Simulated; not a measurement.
Np⁴⁰⁺ (Z = 93, 53 electrons); electrons: [Kr] 4d10 5s2 5p5 (open shells shared over both j by 2j + 1). The calculation used the in-house radial solver at this level: Dirac Kohn-Sham, PBE, spin-unpolarised, spherical densities, finite nucleus.

Wanted: the electron density ρ(r) on a logarithmic scale.

The density falls from 2.9×10⁶ electrons/bohr³ at the inner end (r = 0.00054 bohr) to 0.001 at r = 1.29 bohr, a common measure of the size of an atom or ion. The steps in the slope mark the shells; the radial density has its minima at 0.018, 0.073 and 0.21 bohr.

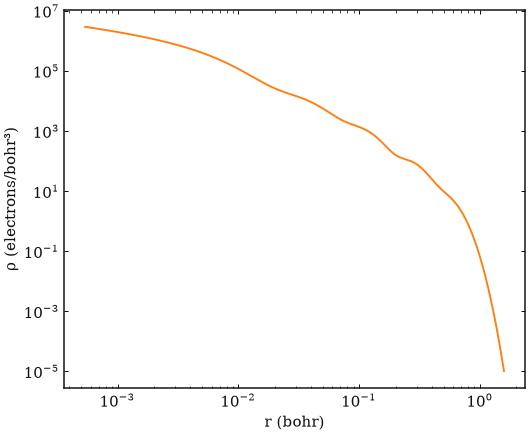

Timing: the run behind this took 0.22 s (wall time) on one thread (processor not recorded).
